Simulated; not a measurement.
**Single-point calculation, with input and output: TlF**

System: TlF (2 atoms in the cell).
Method: DFT, PBEsol, norm-conserving pseudopotentials, the program's default files, scalar-relativistic.

It belongs to a series of runs on one base structure; here: volume scaled by 1, norm-conserving files.

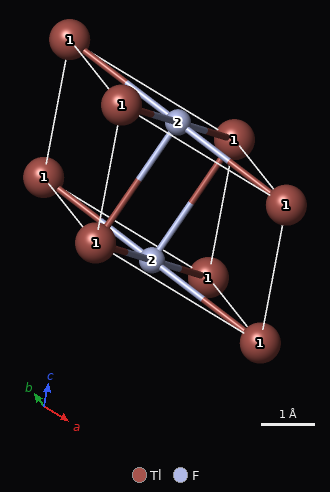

The input geometry (ball-and-stick view of the cell of the calculation, seen slightly off an axis; atoms are numbered from 1 in the order of the input).

## Input
```yaml
crystal:
  lattice:
    - [-1.9840973926, 1.9840973926, 2.8120075275]
    - [1.9840973926, -1.9840973926, 2.8120075275]
    - [1.9840973926, 1.9840973926, -2.8120075275]
  atoms:
    - { symbol: Tl, position: [0.0, 0.0, 0.0] }
    - { symbol: F, position: [0.5, 0.5, 0.0] }
kpoints:
  mp_grid: { grid: [10, 10, 10] }
scf:
  occupations: { method: fermi_dirac, width: 0.03 }
hamiltonian:
  xc: pbesol
  pseudopotentials: { kind: nc }
output:
  forces: true
  stress: true
  eigenvalues: true
  efg: { contact_densities: true }
  populations: true
```

Launch command:
```bash
dft run input.yaml --threads 1 --pin off --max-ram 2048MiB --backend cpu --events-out ev --progress --plain --runs-dir out
```

## What the program printed
```
Error: output.efg without hamiltonian.pseudopotentials.kind: paw|paw_fr|all_electron or hamiltonian.pseudopotentials.kind: all_electron — the all-electron EFG reconstruction needs the PAW one-centre densities; drop the efg request, or set kind: paw (paw_fr under spin-orbit coupling) (under a functional that reads the kinetic-energy density, kind: paw is refused in some combinations and carries risks of its own in the rest: see hamiltonian.xc for the refusals and hamiltonian.pseudopotentials.kind for the risks, both in the input reference; kind: paw is refused beside gw.static_remainder)
```

## Outcome

```tsv
quantity	value
outcome	refused by the program
space group (tolerance 0.01 Å)	Fm-3m (225)
hardware	1 thread of INTEL XEON PLATINUM @ 2.10GHz (Emerald Rapids), 24 GiB of memory available, shared host
```

## What went wrong

The program refused the input: “output.efg without hamiltonian.pseudopotentials.kind: paw|paw_fr|all_electron or hamiltonian.pseudopotentials.kind: all_electron — the all-electron EFG reconstruction needs the PAW one-centre densities …”

Run time: the run behind this (2 atoms in its input) lasted 0.02 s of wall time on one thread of Intel Xeon Platinum 8581C (Emerald Rapids). The machine was shared, so the time is rough. The program was a development build.
